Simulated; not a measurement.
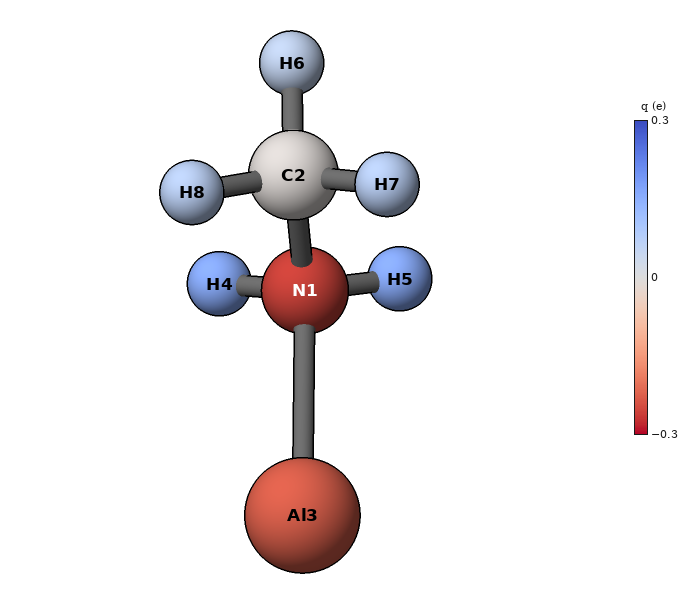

Atoms are coloured by their Mulliken charges. State: neutral, doublet. The computed structure is the end point of a PBE-D4/def2-SVP optimisation. No frequency run is at hand to confirm it as a minimum. Properties computed with UKS PBE-D4/def2-SVP.

> Which atom carries the highest charge (most positive or least negative)?

H4, H5 (0.15 e).

> And the lowest?

N1 (−0.25 e).

Give the Mulliken charges atom by atom.

```tsv
atom	value (e)
N1	−0.25
C2	−0.01
Al3	−0.22
H4	0.15
H5	0.15
H6	0.05
H7	0.07
H8	0.07
```

Mulliken values depend strongly on the basis set and can even reverse the polarity of a bond.

Cost: the run behind this (8 atoms in its input) needed 71 s of wall time on 2 threads of Arm Neoverse V1. The host was shared, so the time is rough. The program was a development build.
